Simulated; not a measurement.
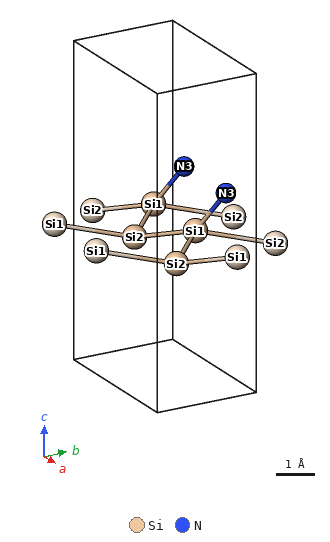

*The starting structure (ball-and-stick view of the 2 × 1 repeat of the cell, with the vacuum cut short, seen slightly off an axis; neighbours outside the cell are drawn fainter; atoms are numbered from 1 in the order of the input). An atom can appear more than once, as a periodic image.*

Near neighbours in the periodic cell (some may lie outside the picture): Si has 1 N at 1.61 Å and 3 Si at 2.27 Å; Si has 3 Si at 2.27 Å; N has 1 Si at 1.61 Å.

Run report: Si₂N, geometry relaxation (part 1 of 2)

Si₂N (slab, 3 atoms in the cell), computed with DFT PBE+D3(BJ), scalar-relativistic, plane waves, PAW, PAW set soft_1, spin-polarised.

The input holds or restrains some coordinates. Forces given for the steps count only the free coordinates. Figures and captions count atoms from 1; the log counts them from 0 in places.

**Input file**
```yaml
crystal:
  lattice:
    - [3.847525477, 0.0, 0.0]
    - [-1.9237627385, 3.3320548047, 0.0]
    - [0.0, 0.0, 15.9707979058]
  atoms:
    - { symbol: Si, position: [0.3333333333, 0.6666666667, 0.2799357886] }
    - { symbol: Si, position: [0.6666666667, 0.3333333333, 0.250457117] }
    - { symbol: "N", position: [0.6666666667, 0.8333333333, 0.3528903441], spin: 3.0 }
basis:
  ecutwfc: 420
kpoints:
  mp_grid: { grid: [9, 9, 1] }
hamiltonian:
  xc: pbe
  pseudopotentials: { kind: paw, paw: { folder: soft_1 } }
  dispersion: d3bj
scf:
  occupations: { method: gaussian, width: 0.1 }
output:
  forces: true
  eigenvalues: true
  populations: true
  write_density: true
  write_potential: true
  elf: true
  volumetric_format: npy
magnetization:
  spin_polarized: true
relax:
  adjacent_minimum: "off"
  f_tol: 0.025
  max_steps: 16
  constraints: [{ sites: [0, 1] }, { sites: [2], fix: xy }]
efield:
  axis: 3
  dipole_correction: true
  ramp_width: 0.04
```

Hardware: 1 thread of Intel Xeon (Granite Rapids), 32 GiB of memory available, shared host.

Run as:
```bash
dft run input.yaml --threads 1 --pin off --max-ram 3072MiB --backend cpu --events-out ev --progress --plain --runs-dir out
```

**Output**
```
Engine: dft, x86_64-unknown-linux-gnu
Pseudopotentials: kind: paw
Pseudopotential: Si, paw, valence charge 4, recommended cutoff 420 eV (normal), [file]
Pseudopotential: N, paw, valence charge 5, recommended cutoff 420 eV (normal), [file]
Functional definition: PBE
  parameter kappa = 0.804
  parameter beta = 0.06672455060314922
  exchange = pbe_x(kappa = kappa, mu = beta*pi^2/3)
  correlation = pbe_c(beta = beta)
Crystal: 3 atoms, lattice volume = 204.748 Å³
Basis set: ecut = 420 eV, 4001 PW (Γ), exchange–correlation on 54×54×216 points (8 copies of the dense FFT grid, shifted against one another)
Bands: 12, of which v1, the nominal top of the filled ones, is band 7 counted from 1 (6 counted from 0)
Symmetry: 2 space group operations
k-points: 25 of 81 (time reversal used)
Non-local potential: Si, projectors of the file, l = 0: 2, l = 1: 2, l = 2: 1
Non-local potential: N, projectors of the file, l = 0: 2, l = 1: 2, l = 2: 1
PAW form: soft (Blöchl's): semilocal exchange-correlation on the pseudo side does not see the compensation charge
PAW one-centre angular grid: Si, 110 points (default); XC on 64 Gauss nodes
PAW one-centre angular grid: N, 110 points (default); XC on 64 Gauss nodes
Initial density: superposition of atomic densities (neutral atoms: chi_scale 0, normalization atom)
Starting moments: Σ|m| = 3 μB on 1 of 3 sites
Initial wavefunctions: pseudopotential atomic-orbital guess
Functional: x = pbe(κ = 0.804, μ = 0.2195149727645171), c = pbe(β = 0.06672455060314922)
SCF iter   1: F=—  HF=-1652.084211 eV  |F-HF|=—  |Δ(HF+E_count)|=         —  Δρ=5.63e-2 (↑1.81e-2 ↓5.63e-2)  dr2=1.03e1  dr2_m=2.03e0  M=0.999 μB ∫|m|=1.356 μB  β_m=0.30  ethr=3.10e-3  p=-0.000 e·Å  D=-1.33e-6 V/Å  ΔV_dip=0.00 eV  dr2_dipole=1.01e0  V_vac-E_F(+/−)=6.98/6.98 eV  ⟨swp⟩=10.2  Hψ=6265  notcnv=0
efield: sawtooth ramp at fractional position 0.7817 (placed from the atoms, in the widest stretch of the axis that holds none; the zero of the levels goes with the place), width 0.0400; the density the first Hamiltonian is built on has a dipole p = -0.000 e·Å; the dipole correction subtracts the counter field D = -1.33e-6 V/Å, which shifts the + side's vacuum level by +0.00 eV against the − side's; the planar-averaged density in the ramp window peaks in size at 1.5e-6 e/Å³
preconditioner: auto → none  [insulator: Δε(μ)=0.234 eV  Ē_g=9.146 eV  σ=0.100 eV  W_gap=0.71  n_scr=8 (ndim 8)  ℏωp=8.6 eV  f_vac=0.635  D(μ)=0.25/eV (n_scr^D=2)  ε∞_Penn≈1.9]
SCF iter   2: F=—  HF=-1653.497902 eV  |F-HF|=—  |Δ(HF+E_count)|=    1.41e0  Δρ=4.67e-2 (↑4.67e-2 ↓1.55e-2)  dr2=2.07e1  dr2_m=8.98e-1  M=1.185 μB ∫|m|=1.484 μB  β_m=0.30  ethr=3.10e-3  p=-0.453 e·Å  D=-4.00e-1 V/Å  ΔV_dip=6.39 eV  dr2_dipole=4.01e0  V_vac-E_F(+/−)=8.97/2.58 eV  ⟨swp⟩=5.7  Hψ=2256  notcnv=0  defer=52  κ⁻¹=1.0e0(r=1)
preconditioner: auto → LDOS  [metal: Δε(μ)=0.011 eV  Ē_g=9.170 eV  σ=0.100 eV  W_gap=0.06  n_scr=8 (ndim 8)  ℏωp=9.4 eV  f_vac=0.646  D(μ)=1.71/eV (n_scr^D=6)]
spin=Collinear: LDOS preconditioning applied to the charge; magnetization (m = ρ↑ − ρ↓) channel mixes plain (no charge-response kernel on spin).
SCF iter   3: F=—  HF=-1651.567141 eV  |F-HF|=—  |Δ(HF+E_count)|=    1.93e0  Δρ=2.58e-2 (↑1.49e-2 ↓2.58e-2)  dr2=9.91e-1  dr2_m=6.47e-1  M=0.957 μB ∫|m|=1.279 μB  β_m=0.30  ethr=3.10e-3  p=-0.147 e·Å  D=-1.30e-1 V/Å  ΔV_dip=2.07 eV  dr2_dipole=3.54e-2  V_vac-E_F(+/−)=7.50/5.43 eV  ⟨swp⟩=4.3  Hψ=1922  notcnv=0  defer=47  κ⁻¹=1.6e-3(r=2)
SCF iter   4: F=—  HF=-1651.643637 eV  |F-HF|=—  |Δ(HF+E_count)|=   7.65e-2  Δρ=1.86e-2 (↑1.86e-2 ↓1.05e-2)  dr2=5.89e-1  dr2_m=3.65e-1  M=0.950 μB ∫|m|=1.233 μB  β_m=0.30  ethr=3.10e-3  p=-0.213 e·Å  D=-1.89e-1 V/Å  ΔV_dip=3.01 eV  dr2_dipole=9.43e-2  V_vac-E_F(+/−)=7.20/4.18 eV  ⟨swp⟩=3.6  Hψ=1596  notcnv=0  defer=55  κ⁻¹=2.8e-4(r=3)
SCF iter   5: F=—  HF=-1651.697555 eV  |F-HF|=—  |Δ(HF+E_count)|=   5.39e-2  Δρ=1.25e-2 (↑1.02e-2 ↓1.25e-2)  dr2=6.13e-2  dr2_m=2.39e-1  M=0.930 μB ∫|m|=1.167 μB  β_m=0.30  ethr=3.10e-3  p=-0.158 e·Å  D=-1.40e-1 V/Å  ΔV_dip=2.23 eV  dr2_dipole=9.21e-3  V_vac-E_F(+/−)=6.74/4.50 eV  ⟨swp⟩=2.7  Hψ=908  notcnv=0  defer=55  κ⁻¹=7.9e-5(r=4)
SCF iter   6: F=—  HF=-1651.768729 eV  |F-HF|=—  |Δ(HF+E_count)|=   7.12e-2  Δρ=9.08e-3 (↑9.08e-3 ↓8.81e-3)  dr2=1.79e-3  dr2_m=1.49e-1  M=0.907 μB ∫|m|=1.117 μB  β_m=0.30  ethr=4.72e-4  p=-0.174 e·Å  D=-1.54e-1 V/Å  ΔV_dip=2.46 eV  dr2_dipole=1.69e-6  V_vac-E_F(+/−)=6.76/4.30 eV  ⟨swp⟩=2.4  Hψ=1054  notcnv=0  defer=49  κ⁻¹=1.1e-5(r=5)
SCF iter   7: F=—  HF=-1651.815518 eV  |F-HF|=—  |Δ(HF+E_count)|=   4.68e-2  Δρ=7.41e-3 (↑7.02e-3 ↓7.41e-3)  dr2=2.27e-3  dr2_m=9.75e-2  M=0.882 μB ∫|m|=1.071 μB  β_m=1.17  ethr=1.38e-5  p=-0.174 e·Å  D=-1.54e-1 V/Å  ΔV_dip=2.46 eV  dr2_dipole=2.71e-4  V_vac-E_F(+/−)=6.75/4.29 eV  ⟨swp⟩=2.4  Hψ=1075  notcnv=0  defer=49
Mixer restart at iter 7: flushing history
spin-set hold released at iteration 7 (site moments contracting): the magnetisation degrees of freedom join the quasi-Newton model from the next iteration; the mixer history was flushed
SCF iter   8: F=—  HF=-1651.881116 eV  |F-HF|=—  |Δ(HF+E_count)|=   6.56e-2  Δρ=2.26e-3 (↑1.93e-3 ↓2.26e-3)  dr2=9.83e-3  dr2_m=7.05e-3  M=0.796 μB ∫|m|=0.933 μB  β_m=0.36  ethr=1.38e-5  p=-0.176 e·Å  D=-1.55e-1 V/Å  ΔV_dip=2.48 eV  dr2_dipole=1.48e-3  V_vac-E_F(+/−)=6.76/4.28 eV  ⟨swp⟩=3.4  Hψ=1328  notcnv=0  defer=49
density mixer auto → msr1: a metal under ldos (density of states about μ 0.93 of a free-electron gas's, 8 screened modes)
SCF iter   9: F=—  HF=-1651.891910 eV  |F-HF|=—  |Δ(HF+E_count)|=   1.08e-2  Δρ=1.31e-3 (↑1.31e-3 ↓1.10e-3)  dr2=3.23e-3  dr2_m=2.13e-3  M=0.764 μB ∫|m|=0.878 μB  β_m=0.68  ethr=1.38e-5  p=-0.179 e·Å  D=-1.59e-1 V/Å  ΔV_dip=2.53 eV  dr2_dipole=4.20e-4  V_vac-E_F(+/−)=6.79/4.26 eV  ⟨swp⟩=2.1  Hψ=1017  notcnv=0  defer=47
SCF iter  10: F=—  HF=-1651.905274 eV  |F-HF|=—  |Δ(HF+E_count)|=   1.34e-2  Δρ=5.79e-4 (↑5.79e-4 ↓4.42e-4)  dr2=1.14e-4  dr2_m=4.70e-4  M=0.720 μB ∫|m|=0.798 μB  β_m=0.84  ethr=1.38e-5  p=-0.184 e·Å  D=-1.63e-1 V/Å  ΔV_dip=2.60 eV  dr2_dipole=6.90e-6  V_vac-E_F(+/−)=6.84/4.24 eV  ⟨swp⟩=2.8  Hψ=1180  notcnv=0  defer=46
SCF iter  11: F=—  HF=-1651.906484 eV  |F-HF|=—  |Δ(HF+E_count)|=   1.21e-3  Δρ=2.97e-4 (↑2.97e-4 ↓1.71e-4)  dr2=1.55e-4  dr2_m=9.49e-5  M=0.703 μB ∫|m|=0.766 μB  β_m=0.92  ethr=8.77e-7  p=-0.186 e·Å  D=-1.64e-1 V/Å  ΔV_dip=2.62 eV  dr2_dipole=2.17e-5  V_vac-E_F(+/−)=6.86/4.23 eV  ⟨swp⟩=3.7  Hψ=1279  notcnv=0  defer=45
SCF iter  12: F=—  HF=-1651.906734 eV  |F-HF|=—  |Δ(HF+E_count)|=   2.50e-4  Δρ=6.56e-5 (↑6.56e-5 ↓6.25e-5)  dr2=5.32e-6  dr2_m=6.78e-6  M=0.693 μB ∫|m|=0.748 μB  β_m=0.96  ethr=8.77e-7  p=-0.186 e·Å  D=-1.64e-1 V/Å  ΔV_dip=2.62 eV  dr2_dipole=7.99e-8  V_vac-E_F(+/−)=6.86/4.24 eV  ⟨swp⟩=2.2  Hψ=936  notcnv=0  defer=44
SCF iter  13: F=—  HF=-1651.906754 eV  |F-HF|=—  |Δ(HF+E_count)|=   2.03e-5  Δρ=1.70e-5 (↑1.54e-5 ↓1.70e-5)  dr2=6.52e-7  dr2_m=3.74e-7  M=0.690 μB ∫|m|=0.742 μB  β_m=0.98  ethr=4.09e-8  p=-0.186 e·Å  D=-1.64e-1 V/Å  ΔV_dip=2.62 eV  dr2_dipole=3.02e-9  V_vac-E_F(+/−)=6.86/4.24 eV  ⟨swp⟩=22.5  Hψ=7813  notcnv=0
SCF iter  14: F=-1651.906756 eV  HF=-1651.906755 eV  |F-HF|=1.71e-7  |Δ(HF+E_count)|=   1.30e-6  Δρ=5.31e-6 (↑4.87e-6 ↓5.31e-6)  dr2=7.32e-8  dr2_m=3.62e-8  M=0.689 μB ∫|m|=0.742 μB  ethr=5.01e-9  p=-0.186 e·Å  D=-1.64e-1 V/Å  ΔV_dip=2.62 eV  dr2_dipole=5.77e-9  V_vac-E_F(+/−)=6.86/4.24 eV  ⟨swp⟩=14.6  Hψ=5276  notcnv=0
SCF 1 converged in 14 iterations: F = -1651.906756 eV  dr2 = 7.32e-8
  greatest PAW one-centre occupation: 0.845 electrons in one spin orbital (limit 2), on the N atom at site 2 (counted from 0), in its partial waves of l = 0
relax step   1: F+E_penalty+E_count = -1651.90675561 eV  Δ(F+E_penalty+E_count) = +0.000e0 eV  max|allowed force component| = 1.507e0 eV/Å  Δτ_max = 0.0000 Å  (14 SCF iters, dr2 threshold 1.56e-5 eV, accepted)
Initial density: handed on by an earlier stage of this run
Starting moments: Σ|m| = 3 μB on 1 of 3 sites; this step starts from the density that it was given
Initial wavefunctions: those handed on with the density
iter 1 solved again at ethr=1.57e-4 eV; its pass at ethr=3.10e-3 eV (dr2=2.05e-2 eV) is discarded
SCF iter   1: F=—  HF=-1651.938300 eV  |F-HF|=—  |Δ(HF+E_count)|=         —  Δρ=3.14e-3 (↑2.35e-3 ↓3.14e-3)  dr2=2.10e-2  dr2_m=1.04e-2  M=0.724 μB ∫|m|=0.778 μB  β_m=1.20  ethr=1.57e-4  p=-0.186 e·Å  D=-1.64e-1 V/Å  ΔV_dip=2.62 eV  dr2_dipole=1.08e-3  V_vac-E_F(+/−)=6.82/4.20 eV  ⟨swp⟩=1.1  Hψ=2635  notcnv=0  defer=43
efield: sawtooth ramp at fractional position 0.7817 (handed on by an earlier solve), width 0.0400; the density the first Hamiltonian is built on has a dipole p = -0.186 e·Å; the dipole correction subtracts the counter field D = -1.64e-1 V/Å, which shifts the + side's vacuum level by +2.62 eV against the − side's; the planar-averaged density in the ramp window peaks in size at 1.5e-6 e/Å³
preconditioner: auto → LDOS  [metal: Δε(μ)=0.022 eV  Ē_g=9.529 eV  σ=0.100 eV  W_gap=0.13  n_scr=8 (ndim 8)  ℏωp=9.4 eV  f_vac=0.655  D(μ)=1.96/eV (n_scr^D=6)]
spin=Collinear: LDOS preconditioning applied to the charge; magnetization (m = ρ↑ − ρ↓) channel mixes plain (no charge-response kernel on spin).
SCF iter   2: F=—  HF=-1651.947847 eV  |F-HF|=—  |Δ(HF+E_count)|=   9.55e-3  Δρ=1.18e-3 (↑9.19e-4 ↓1.18e-3)  dr2=9.27e-3  dr2_m=2.40e-4  M=0.747 μB ∫|m|=0.799 μB  β_m=0.33  ethr=1.57e-4  p=-0.186 e·Å  D=-1.65e-1 V/Å  ΔV_dip=2.63 eV  dr2_dipole=3.30e-4  V_vac-E_F(+/−)=6.84/4.21 eV  ⟨swp⟩=2.7  Hψ=968  notcnv=0  defer=43
density mixer auto → msr1: a metal under ldos (density of states about μ 1.02 of a free-electron gas's, 8 screened modes)
SCF iter   3: F=—  HF=-1651.946356 eV  |F-HF|=—  |Δ(HF+E_count)|=   1.49e-3  Δρ=7.95e-4 (↑7.95e-4 ↓7.31e-4)  dr2=3.15e-3  dr2_m=4.71e-4  M=0.757 μB ∫|m|=0.809 μB  β_m=0.63  ethr=7.13e-5  p=-0.187 e·Å  D=-1.66e-1 V/Å  ΔV_dip=2.65 eV  dr2_dipole=9.87e-5  V_vac-E_F(+/−)=6.86/4.21 eV  ⟨swp⟩=1.3  Hψ=621  notcnv=0  defer=43
SCF iter   4: F=—  HF=-1651.946761 eV  |F-HF|=—  |Δ(HF+E_count)|=   4.04e-4  Δρ=2.00e-4 (↑1.49e-4 ↓2.00e-4)  dr2=7.96e-5  dr2_m=4.02e-5  M=0.765 μB ∫|m|=0.819 μB  β_m=0.72  ethr=2.42e-5  p=-0.189 e·Å  D=-1.67e-1 V/Å  ΔV_dip=2.67 eV  dr2_dipole=3.87e-6  V_vac-E_F(+/−)=6.88/4.21 eV  ⟨swp⟩=2.8  Hψ=878  notcnv=0  defer=43
SCF iter   5: F=—  HF=-1651.946937 eV  |F-HF|=—  |Δ(HF+E_count)|=   1.76e-4  Δρ=9.71e-5 (↑9.58e-5 ↓9.71e-5)  dr2=3.08e-6  dr2_m=1.58e-5  M=0.771 μB ∫|m|=0.826 μB  β_m=0.86  ethr=6.12e-7  p=-0.190 e·Å  D=-1.68e-1 V/Å  ΔV_dip=2.68 eV  dr2_dipole=1.16e-10  V_vac-E_F(+/−)=6.89/4.21 eV  ⟨swp⟩=20.9  Hψ=7097  notcnv=0
iter 6 did not close the SCF: its close was put off for a magnetic moment that had not settled (scf_convergence_deferred on its scf_iter line)
SCF iter   6: F=-1651.946974 eV  HF=-1651.946969 eV  |F-HF|=4.86e-6  |Δ(HF+E_count)|=   3.27e-5  Δρ=5.57e-5 (↑5.57e-5 ↓3.72e-5)  dr2=2.37e-6  dr2_m=3.73e-6  M=0.776 μB ∫|m|=0.833 μB  β_m=0.93  ethr=2.37e-8  p=-0.190 e·Å  D=-1.68e-1 V/Å  ΔV_dip=2.68 eV  dr2_dipole=6.91e-8  V_vac-E_F(+/−)=6.89/4.21 eV  ⟨swp⟩=13.5  Hψ=5919  notcnv=0
SCF iter   7: F=-1651.946978 eV  HF=-1651.946977 eV  |F-HF|=8.38e-7  |Δ(HF+E_count)|=   8.07e-6  Δρ=2.01e-5 (↑2.01e-5 ↓8.96e-6)  dr2=1.77e-6  dr2_m=2.53e-7  M=0.779 μB ∫|m|=0.837 μB  ethr=1.82e-8  p=-0.190 e·Å  D=-1.68e-1 V/Å  ΔV_dip=2.68 eV  dr2_dipole=1.20e-7  V_vac-E_F(+/−)=6.89/4.21 eV  ⟨swp⟩=12.7  Hψ=5589  notcnv=0
SCF 2 converged in 7 iterations: F = -1651.946978 eV  dr2 = 1.77e-6
relax step   2: F+E_penalty+E_count = -1651.94697824 eV  Δ(F+E_penalty+E_count) = -4.022e-2 eV  max|allowed force component| = 9.673e-1 eV/Å  Δτ_max = 0.0327 Å  (7 SCF iters, dr2 threshold 1.00e-4 eV, accepted)
iter 1 solved again at ethr=5.78e-4 eV; its pass at ethr=3.10e-3 eV (dr2=7.52e-2 eV) is discarded
SCF iter   1: F=—  HF=-1651.949168 eV  |F-HF|=—  |Δ(HF+E_count)|=         —  Δρ=5.69e-3 (↑4.21e-3 ↓5.69e-3)  dr2=7.33e-2  dr2_m=3.40e-2  M=0.841 μB ∫|m|=0.905 μB  β_m=1.20  ethr=5.78e-4  p=-0.190 e·Å  D=-1.68e-1 V/Å  ΔV_dip=2.68 eV  dr2_dipole=4.50e-3  V_vac-E_F(+/−)=6.82/4.14 eV  ⟨swp⟩=1.1  Hψ=3133  notcnv=0  defer=43
efield: sawtooth ramp at fractional position 0.7817 (handed on by an earlier solve), width 0.0400; the density the first Hamiltonian is built on has a dipole p = -0.190 e·Å; the dipole correction subtracts the counter field D = -1.68e-1 V/Å, which shifts the + side's vacuum level by +2.68 eV against the − side's; the planar-averaged density in the ramp window peaks in size at 1.4e-6 e/Å³
preconditioner: auto → LDOS  [metal: Δε(μ)=0.008 eV  Ē_g=9.408 eV  σ=0.100 eV  W_gap=0.05  n_scr=8 (ndim 8)  ℏωp=9.4 eV  f_vac=0.652  D(μ)=1.58/eV (n_scr^D=6)]
spin=Collinear: LDOS preconditioning applied to the charge; magnetization (m = ρ↑ − ρ↓) channel mixes plain (no charge-response kernel on spin).
SCF iter   2: F=—  HF=-1651.980726 eV  |F-HF|=—  |Δ(HF+E_count)|=   3.16e-2  Δρ=2.10e-3 (↑1.61e-3 ↓2.10e-3)  dr2=3.03e-2  dr2_m=7.51e-4  M=0.867 μB ∫|m|=0.934 μB  β_m=0.33  ethr=5.64e-4  p=-0.190 e·Å  D=-1.68e-1 V/Å  ΔV_dip=2.68 eV  dr2_dipole=1.31e-3  V_vac-E_F(+/−)=6.85/4.16 eV  ⟨swp⟩=2.5  Hψ=983  notcnv=0  defer=43
density mixer auto → msr1: a metal under ldos (density of states about μ 0.99 of a free-electron gas's, 8 screened modes)
SCF iter   3: F=—  HF=-1651.975952 eV  |F-HF|=—  |Δ(HF+E_count)|=   4.77e-3  Δρ=1.39e-3 (↑1.39e-3 ↓1.24e-3)  dr2=7.78e-3  dr2_m=1.61e-3  M=0.876 μB ∫|m|=0.946 μB  β_m=0.60  ethr=2.33e-4  p=-0.192 e·Å  D=-1.70e-1 V/Å  ΔV_dip=2.71 eV  dr2_dipole=2.48e-4  V_vac-E_F(+/−)=6.89/4.18 eV  ⟨swp⟩=1.5  Hψ=673  notcnv=0  defer=43
SCF iter   4: F=—  HF=-1651.977516 eV  |F-HF|=—  |Δ(HF+E_count)|=   1.56e-3  Δρ=2.86e-4 (↑2.86e-4 ↓2.72e-4)  dr2=7.28e-5  dr2_m=1.18e-4  M=0.879 μB ∫|m|=0.955 μB  β_m=0.70  ethr=5.99e-5  p=-0.195 e·Å  D=-1.72e-1 V/Å  ΔV_dip=2.75 eV  dr2_dipole=1.11e-6  V_vac-E_F(+/−)=6.93/4.18 eV  ⟨swp⟩=2.6  Hψ=864  notcnv=0  defer=43
SCF iter   5: F=—  HF=-1651.977820 eV  |F-HF|=—  |Δ(HF+E_count)|=   3.04e-4  Δρ=1.62e-4 (↑1.62e-4 ↓1.49e-4)  dr2=6.25e-6  dr2_m=4.31e-5  M=0.882 μB ∫|m|=0.962 μB  β_m=0.85  ethr=4.50e-7  p=-0.195 e·Å  D=-1.72e-1 V/Å  ΔV_dip=2.75 eV  dr2_dipole=4.47e-7  V_vac-E_F(+/−)=6.93/4.18 eV  ⟨swp⟩=22.0  Hψ=7835  notcnv=0
iter 6 did not close the SCF: its close was put off for a magnetic moment that had not settled (scf_convergence_deferred on its scf_iter line)
SCF iter   6: F=-1651.977901 eV  HF=-1651.977903 eV  |F-HF|=1.20e-6  |Δ(HF+E_count)|=   8.25e-5  Δρ=8.05e-5 (↑8.05e-5 ↓6.79e-5)  dr2=1.35e-5  dr2_m=9.04e-6  M=0.885 μB ∫|m|=0.970 μB  β_m=0.86  ethr=4.81e-8  p=-0.196 e·Å  D=-1.73e-1 V/Å  ΔV_dip=2.76 eV  dr2_dipole=2.48e-6  V_vac-E_F(+/−)=6.94/4.18 eV  ⟨swp⟩=17.3  Hψ=6555  notcnv=0
iter 7 did not close the SCF: its close was put off for a magnetic moment that had not settled (scf_convergence_deferred on its scf_iter line)
SCF iter   7: F=-1651.977921 eV  HF=-1651.977916 eV  |F-HF|=4.20e-6  |Δ(HF+E_count)|=   1.39e-5  Δρ=3.07e-5 (↑3.07e-5 ↓2.28e-5)  dr2=1.68e-6  dr2_m=1.10e-6  M=0.887 μB ∫|m|=0.974 μB  β_m=0.93  ethr=4.81e-8  p=-0.195 e·Å  D=-1.73e-1 V/Å  ΔV_dip=2.76 eV  dr2_dipole=4.29e-8  V_vac-E_F(+/−)=6.93/4.18 eV  ⟨swp⟩=13.2  Hψ=5840  notcnv=0
SCF iter   8: F=-1651.977923 eV  HF=-1651.977923 eV  |F-HF|=2.96e-8  |Δ(HF+E_count)|=   6.38e-6  Δρ=8.98e-6 (↑5.38e-6 ↓8.98e-6)  dr2=3.92e-7  dr2_m=5.31e-8  M=0.887 μB ∫|m|=0.975 μB  ethr=1.29e-8  p=-0.195 e·Å  D=-1.72e-1 V/Å  ΔV_dip=2.75 eV  dr2_dipole=7.59e-8  V_vac-E_F(+/−)=6.93/4.18 eV  ⟨swp⟩=13.7  Hψ=5510  notcnv=0
SCF 3 converged in 8 iterations: F = -1651.977923 eV  dr2 = 3.92e-7
  greatest PAW one-centre occupation: 0.846 electrons in one spin orbital (limit 2), on the N atom at site 2 (counted from 0), in its partial waves of l = 0
relax step   3: F+E_penalty+E_count = -1651.97792279 eV  Δ(F+E_penalty+E_count) = -3.094e-2 eV  max|allowed force component| = 5.511e-2 eV/Å  Δτ_max = 0.0605 Å  (8 SCF iters, dr2 threshold 5.85e-5 eV, accepted)
```
